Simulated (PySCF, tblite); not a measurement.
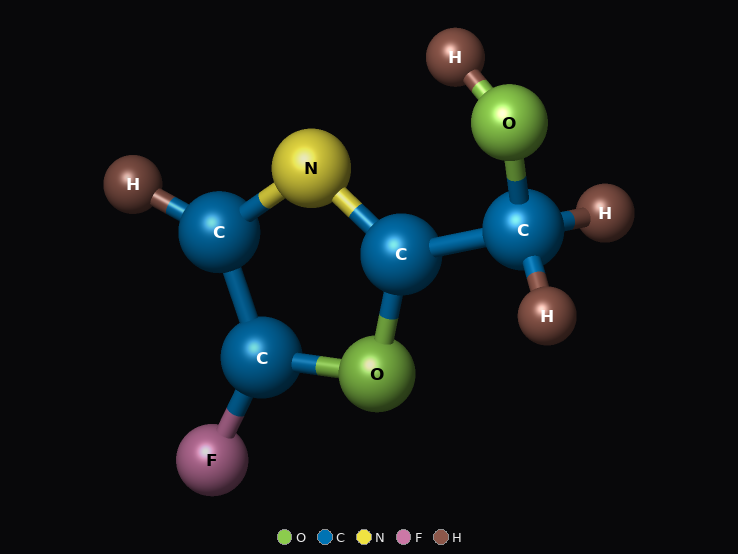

Every bond is drawn as one stick, whatever its order.

The computed structure is the end point of a GFN2-xTB optimisation. A GFN2-xTB frequency run at this geometry shows a minimum.

Question: Give the formula.

Answer: C4H4FNO2, 12 atoms: 4 carbon, 4 hydrogen, 1 fluorine, 1 nitrogen and 2 oxygen.

Question: Name some functional groups or characteristic bonds that it holds.

Answer: Among them: alcohol, C–F bond.

Question: Count the bonded pairs by element.

Answer: 3 C–O, 3 C–H, 2 C–C, 2 C–N, 1 C–F, 1 O–H.

More results for the same structure follow; atom numbers are the same in all pictures, views and colours differ.

## Shape

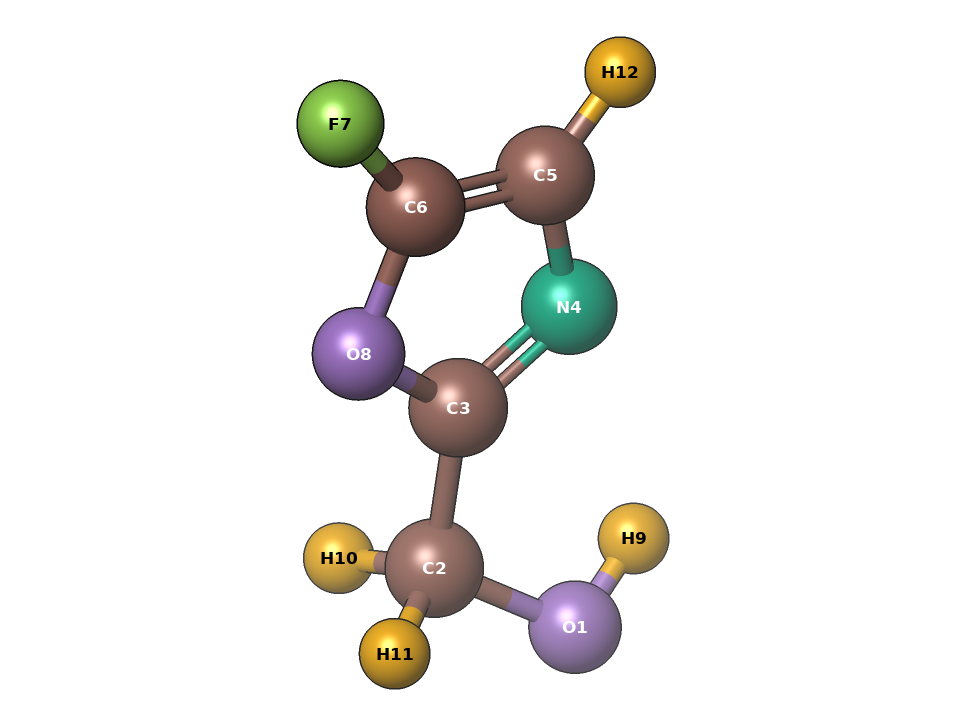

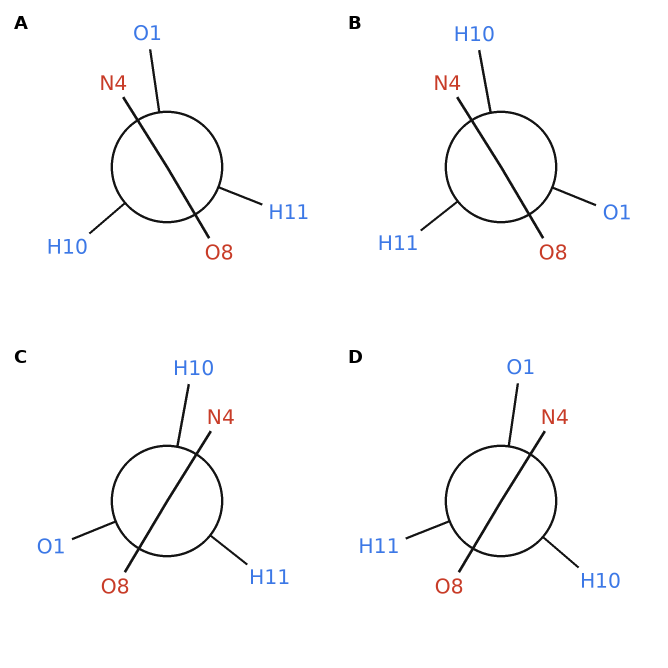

Distant atoms are faded towards the background colour. Bonds that would overlap in a projection are set slightly apart. A GFN2-xTB frequency run at this geometry shows a minimum.

Question: Which Newman projection shows the view along C3–C2, with C3 in front?

Answer: A. The torsion angle O8–C3–C2–O1 is −158°, antiperiplanar (anti).

## NMR shielding

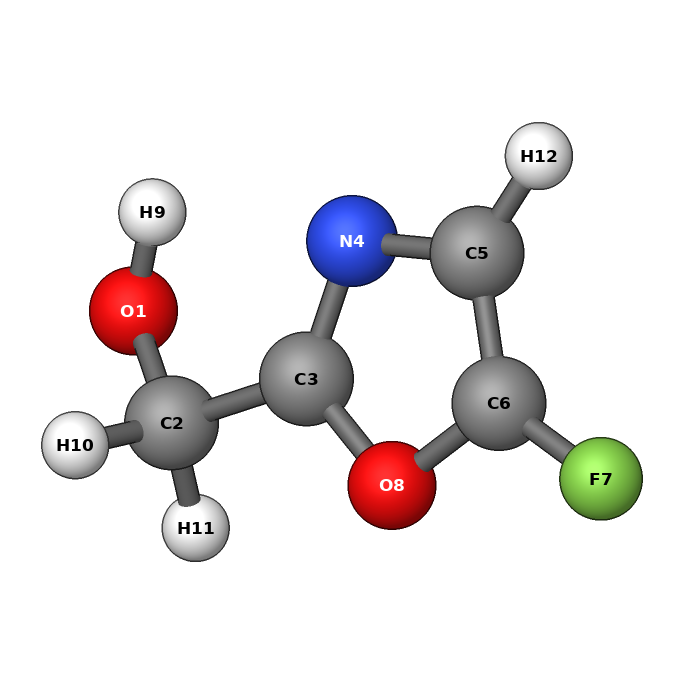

A GFN2-xTB frequency run at this geometry shows a minimum. Method: GIAO PBE0/pcSseg-1 NMR shielding, non-relativistic, gas phase (PySCF 2.14.0). Principal shieldings σ11 ≤ σ22 ≤ σ33, span Ω = σ33 − σ11, skew κ = 3(σiso − σ22)/Ω.

Give the shielding tensors of the N atoms.

```
atom     σ11    σ22    σ33   σiso      Ω     κ
  N4  −219.3  −81.0  242.5  −19.3  461.8  0.40
```

Shieldings and span in ppm.

## Ring current

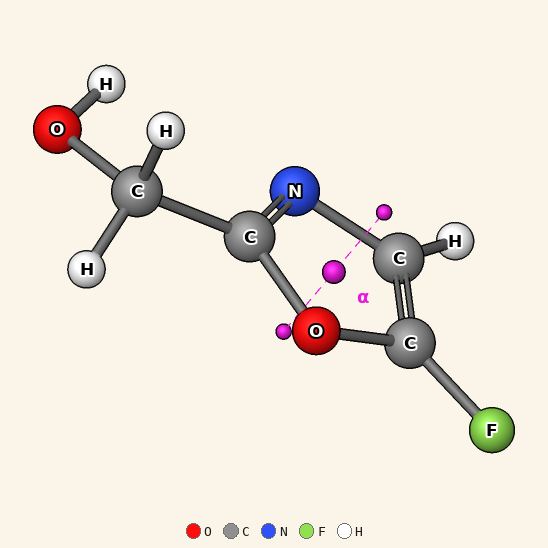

The small points mark where nucleus-independent chemical shifts (NICS) were computed: at the centre of each lettered ring and 1 Å above and below it. A GFN2-xTB frequency run at this geometry shows a minimum. Properties computed with GIAO PBE0/pcSseg-1 NMR shielding, non-relativistic, gas phase (PySCF 2.14.0).

Give NICS(0), NICS(1) and the out-of-plane component NICS(1)zz for each ring (means of the two sides).

```json
{"ring": "α", "members": "C3NO", "NICS(0)": "−10.8", "NICS(1)": "−8.9", "NICS(1)zz": "−22.7"}
```

Values in ppm.

Question: What do the values say about the ring currents?

Answer: Ring α: diatropic, as in an aromatic ring. NICS is one index among several.

## Electronic properties

A GFN2-xTB frequency run at this geometry shows a minimum. Level of theory: PBE0/pcSseg-1, gas phase (PySCF 2.14.0).

Question: Give the HOMO energy (Kohn–Sham orbital) at this level.

Answer: −7.27 eV.

Question: What is the dipole moment?

Answer: 1.35 D.

Question: Estimate the LUMO energy (Kohn–Sham orbital).

Answer: −0.31 eV.

Wall time with 12 atoms in the input: PBE0/pcSseg-1 NMR shielding in PySCF, 40 s, on one thread of Intel Xeon at 2.7 GHz. Time covers all that its run computed. The hosts were shared with other jobs.
